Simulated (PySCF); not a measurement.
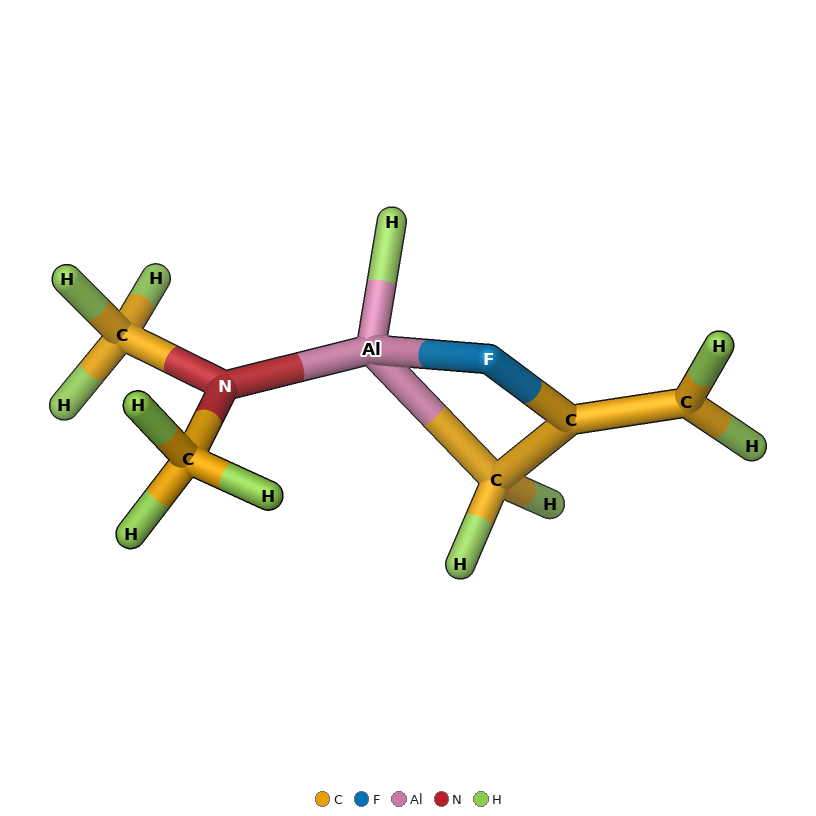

The computed structure is the end point of a GFN2-xTB optimisation. No frequency run is at hand to confirm it as a minimum. Level of theory: PBE0/def2-SVPD, gas phase (PySCF 2.14.0). Excitations: vertical, linear response.

What does the calculation give?

The species is C5H11AlFN.
- dipole moment: 1.71 D
- HOMO energy (Kohn–Sham orbital): −5.83 eV
- LUMO energy (Kohn–Sham orbital): −0.18 eV
- HOMO–LUMO gap: 5.65 eV
- mean static polarisability: 98.5 bohr³
- lowest vertical singlet excitation: 4.71 eV
- its oscillator strength: 0.053
- brightest of the 6 lowest singlets: 6.11 eV
- its oscillator strength: 0.15

The geometry is semi-empirical. Around Al such bond lengths and angles can be off by a tenth of an ångström or more and by several degrees, and values that hang on the shape move with them.

The TDDFT PBE0/def2-SVPD run behind this (19 atoms in its input) took 58 s of wall time on one thread of Arm Neoverse V1, with a peak memory of 1 GiB. The host was shared with other jobs, which can slow a run.
